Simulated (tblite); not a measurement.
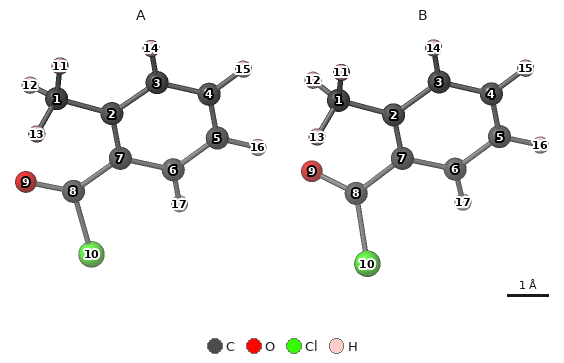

Two geometries of C₈H₇ClO, drawn at one scale. One is the start of a relaxation, the other its converged end. Style: ball-and-stick. Shown from a free direction.

The calculation used tblite, GFN2-xTB geometry optimisation, gas phase. 

**Which geometry has the lower energy?**

Structure A is the relaxed one. The atom that moves furthest after the best rigid fit is Cl10 (0.59 Å). Largest moves by element: Cl 0.59 Å, O 0.52 Å, H 0.22 Å, C 0.10 Å. Some distances before and after: C8–O9 1.229 → 1.190 Å, C8–Cl10 1.749 → 1.788 Å, C2–C3 1.424 → 1.390 Å, C7–C8 1.493 → 1.460 Å. Bond angles that change, for instance: C7–C8–O9 118.0° → 128.7°, O9–C8–Cl10 123.2° → 117.1°, C7–C8–Cl10 118.7° → 114.2°. Groups turn about C7–C8 by about 25°. After 75 geometry steps the energy has fallen by 6.21 kcal/mol.

Time and hardware: the GFN2-xTB geometry optimisation behind this (17 atoms in its input) needed 0.64 s of wall time on one thread of Arm Neoverse V1, with a peak memory of 0.17 GiB. The host was shared with other jobs, which can slow a run.
